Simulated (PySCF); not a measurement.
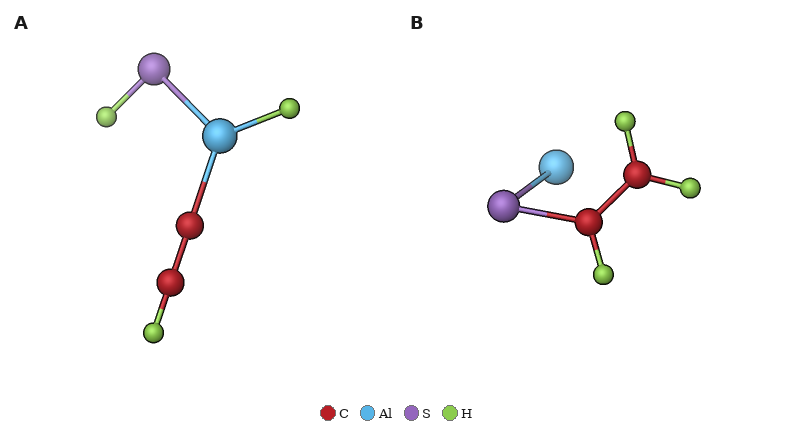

2 stationary structures of one formula. Geometries: PBE0-D4/def2-TZVP. Electronic energies: RHF-CCSD(T) (frozen core)/def2-TZVPP (PySCF 2.14.0), without zero-point energy. No frequency run is at hand to confirm each as a minimum. Each is one conformer, not always the lowest.

Which structure is the most stable?

B is lowest (C1); A lies 0.148 eV above it (Cs).

Timing: of two timed runs behind this (CCSD(T)/def2-TZVPP; inputs of 7 atoms), the shorter needed 2.6 min of wall time and the longer 3 min, on 2 threads of Intel Xeon 6975P-C or Intel Xeon at 2.6 GHz. The hosts were shared with other jobs.
